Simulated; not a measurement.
CH4F2OSi: several calculations on one system

Part 1: Relaxation

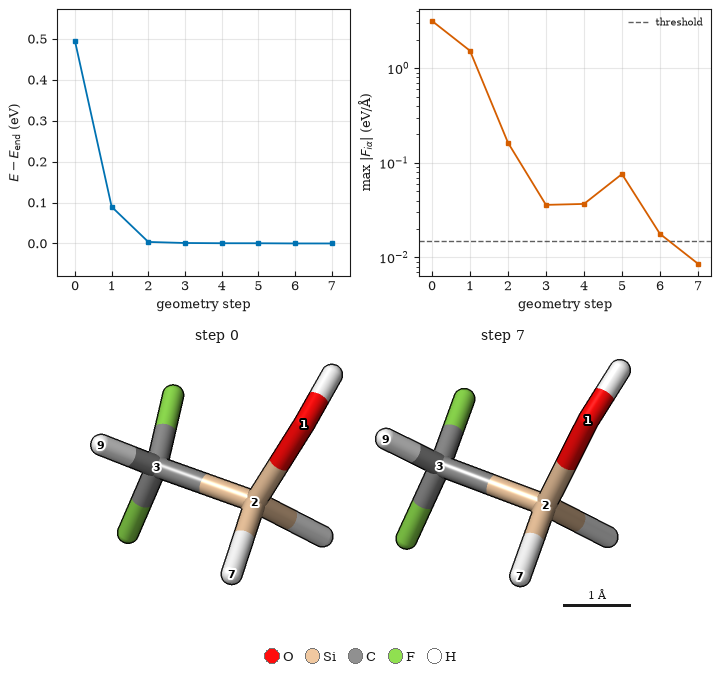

First and last geometry of a relaxation of CH₄F₂OSi, with the history of the run. Style: stick. Shown at a tilt.

The run was meant to prepare an end point of a later path (torsion) calculation, from a guessed geometry; whether the relaxed structure still is that end point isn't judged here.

All numbers below come from an electronic-structure code, RKS PBE0/6-31G. (no spin polarisation; force threshold 0.015 eV/Å; at most 40 steps)

> Did the run converge, and what did it change?

It converged. The atom that moves furthest after the best rigid fit is an H atom (0.19 Å). By element the largest moves are H 0.19 Å, F 0.17 Å, O 0.11 Å, Si 0.09 Å, C 0.06 Å. Among the contacts that change: C–Si 1.825 → 1.937 Å, O–Si 1.618 → 1.720 Å, H–Si 1.471 → 1.501 Å, C–F 1.392 → 1.413 Å. Among the angles between lasting bonds that change: O–Si–H 105.5° → 113.6°, H–Si–H 107.5° → 113.3°, F–C–F 102.2° → 107.9°. After 7 geometry steps the energy has fallen by 0.494 eV. Largest force component: 3.2 eV/Å at the start, 0.0086 eV/Å at the end.

Part 2: Relaxation

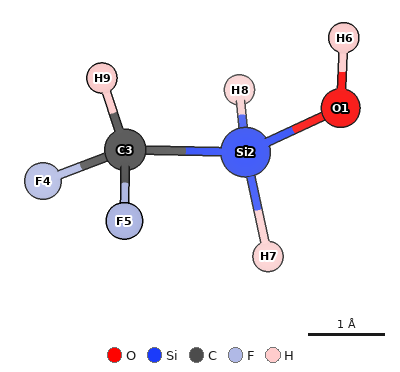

CH4F2OSi, before the relaxation. A ball-and-stick model, seen from a free direction.

The run was meant to prepare an end point of a later path (torsion) calculation, from a guessed geometry; whether the relaxed structure still is that end point isn't judged here.

Computed with an electronic-structure code, RKS PBE0/6-31G.

Input file:
```yaml
crystal:
  periodic: [false, false, false]
  atoms:
    - { symbol: O, position_ang: [-1.7507, 0.2854, 0.613] }
    - { symbol: Si, position_ang: [-0.5723, -0.483, -0.1853] }
    - { symbol: C, position_ang: [0.9977, 0.44, -0.2999] }
    - { symbol: F, position_ang: [2.02986, -0.3038, -0.90503] }
    - { symbol: F, position_ang: [0.87319, 1.52654, -1.16168] }
    - { symbol: H, position_ang: [-1.6718, 0.4712, 1.5545] }
    - { symbol: H, position_ang: [-1.0432, -0.8162, -1.5381] }
    - { symbol: H, position_ang: [-0.3694, -1.7487, 0.5364] }
    - { symbol: H, position_ang: [1.42387, 0.78141, 0.62422] }
basis:
  gaussian: { orbitals: "6-31G" }
hamiltonian:
  xc: pbe0
relax:
  f_tol: 0.015
  max_steps: 40
```

Command:
```bash
dft run input.yaml --threads 1 --pin off --max-ram 2048MiB --backend cpu --events-out ev --progress --plain --runs-dir out
```

Where does the relaxation end?

The atom that moves furthest after the best rigid fit is H6 (0.22 Å). Largest moves by element: H 0.22 Å, F 0.12 Å, O 0.09 Å, C 0.08 Å, Si 0.06 Å. Some distances before and after: Si2–C3 1.825 → 1.940 Å, O1–Si2 1.618 → 1.718 Å, Si2–H8 1.471 → 1.505 Å, C3–H9 1.073 → 1.093 Å. Bond angles that change, for instance: Si2–C3–F4 113.0° → 105.7°, O1–Si2–H8 105.5° → 112.2°, H7–Si2–H8 107.5° → 113.4°. After 6 geometry steps the energy has fallen by 0.502 eV. The largest force component goes from 3.1 to 0.0073 eV/Å. The run took 24 s on 1 thread of Arm Neoverse V1, on a shared host, peak memory 0.15 GiB.

History of the run:

```csv
step,"E − E(0), eV","largest force component, eV/Å"
0,0.0000,3.1494
1,-0.4093,1.5635
2,-0.4991,0.2644
3,-0.5015,0.0399
4,-0.5017,0.0161
5,-0.5019,0.0215
6,-0.5019,0.0073
```

The structure at the end:

```xyz
9

O    -1.8104    0.3548    0.6331
Si   -0.5833   -0.5382   -0.1728
C     1.0709    0.4650   -0.3171
F     1.9963   -0.4101   -0.9398
F     0.8941    1.5780   -1.1599
H    -1.8847    0.4570    1.5910
H    -1.0683   -0.7723   -1.5606
H    -0.2301   -1.8056    0.5583
H     1.5326    0.8244    0.6059
```

The end point in the same view:

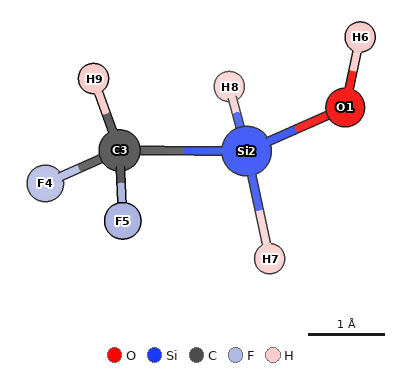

Part 3: Path

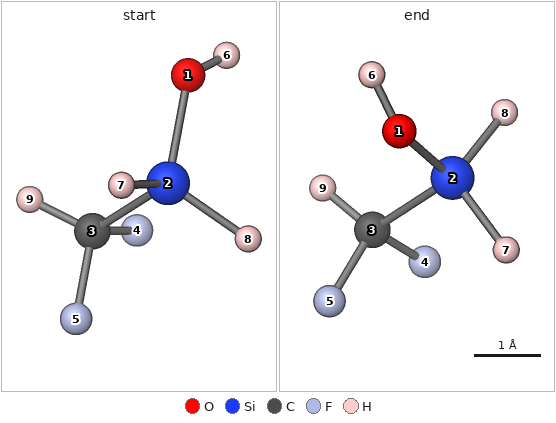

The two relaxed end points of a path for CH4F2OSi. The picture is a ball-and-stick view, seen from a free direction.

These are results of RKS PBE0/6-31G, not measurements.

Input file:
```yaml
crystal:
  periodic: [false, false, false]
  atoms:
    - { symbol: O, position_ang: [-1.809459, 0.37423, 0.58773] }
    - { symbol: Si, position_ang: [-0.582177, -0.568322, -0.162512] }
    - { symbol: C, position_ang: [1.055204, 0.458204, -0.291776] }
    - { symbol: F, position_ang: [1.534063, 0.71671, 1.014438] }
    - { symbol: F, position_ang: [2.009183, -0.349688, -0.951142] }
    - { symbol: H, position_ang: [-1.831304, 0.568035, 1.535076] }
    - { symbol: H, position_ang: [-1.076413, -0.856143, -1.540635] }
    - { symbol: H, position_ang: [-0.22008, -1.804469, 0.607334] }
    - { symbol: H, position_ang: [1.009583, 1.415243, -0.815613] }
basis:
  gaussian: { orbitals: "6-31G" }
hamiltonian:
  xc: pbe0
neb:
  order_check: false
  images: 5
  f_tol: 0.03
  max_iterations: 60
  initial_path: idpp
  final_atoms:
    - { symbol: O, position_ang: [-1.91391739, 0.38269786, 0.1473853] }
    - { symbol: Si, position_ang: [-0.51611269, -0.61103989, 0.04096199] }
    - { symbol: C, position_ang: [1.10311125, 0.43283484, -0.187194] }
    - { symbol: F, position_ang: [2.16557326, -0.50573447, -0.19657293] }
    - { symbol: F, position_ang: [1.09116838, 1.08470198, -1.43439561] }
    - { symbol: H, position_ang: [-2.20258839, 0.85198805, 0.94108689] }
    - { symbol: H, position_ang: [-0.67319855, -1.43753154, -1.18714424] }
    - { symbol: H, position_ang: [-0.30356094, -1.42770245, 1.28739141] }
    - { symbol: H, position_ang: [1.33812506, 1.18358561, 0.57138119] }
```

Command:
```bash
dft run input.yaml --threads 1 --pin off --max-ram 2048MiB --backend cpu --events-out ev --progress --plain --runs-dir out
```

Question: What barrier does the band find between them, and by what path?

Answer: The highest point, image 4, lies 2.54 kcal/mol above the start and 0.93 kcal/mol above the end; the end is at +1.61 kcal/mol relative to the start. The motion is a rotation about the Si2–C3 bond by about 115°. No bond forms or breaks between the ends. Bond angles that change up to the highest image, for instance: Si2–C3–H9 117.5° → 115.2°, Si2–C3–F5 107.4° → 109.5°. The band is converged. At the top, the vibrational analysis gives one imaginary mode (67i cm⁻¹), as a transition state must have.

Energies of the converged images:

| image | path (Å) | E (kcal/mol) |
| --- | --- | --- |
| 0 | 0.00 | 0.00 |
| 1 | 0.51 | 0.37 |
| 2 | 1.03 | 1.28 |
| 3 | 1.54 | 2.18 |
| 4 | 2.05 | 2.54 |
| 5 | 2.78 | 2.07 |
| 6 | 3.51 | 1.61 |

The geometry at the top of the path:

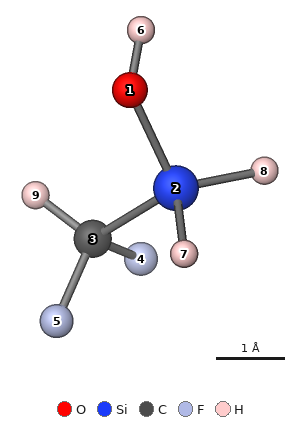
